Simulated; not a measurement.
System: the U⁸⁰⁺ ion, configuration [Ne] 3s2. Method: scalar-relativistic Kohn-Sham, PBEsol, spin-unpolarised, spherical densities, point nucleus; computed with the in-house radial solver.

Wanted: the radial probability densities P² of 2p and 3s.

2p: outer maximum at 0.0409 bohr, ⟨r⟩ = 0.0526 bohr, 0 nodes, eigenvalue −25.64 keV; 3s: outer maximum at 0.130 bohr, ⟨r⟩ = 0.137 bohr, 2 nodes, eigenvalue −11.97 keV.

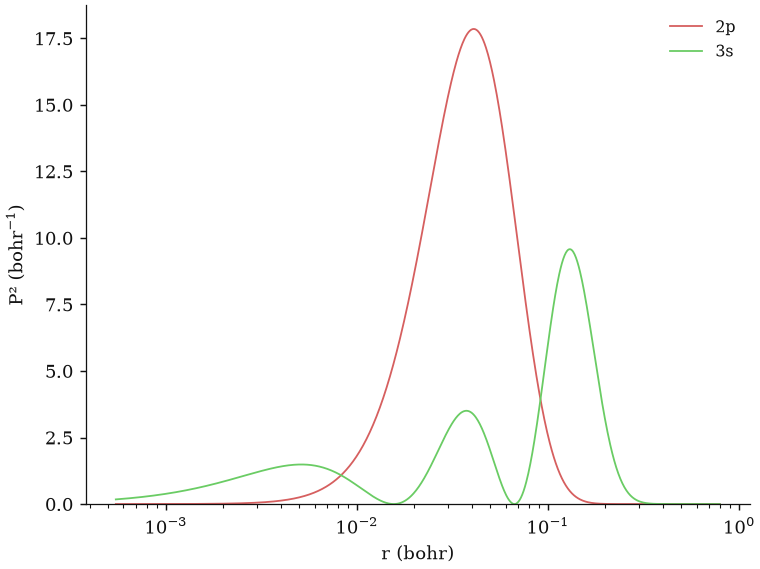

The run behind this needed 0.07 s of wall time on one thread (processor not recorded).
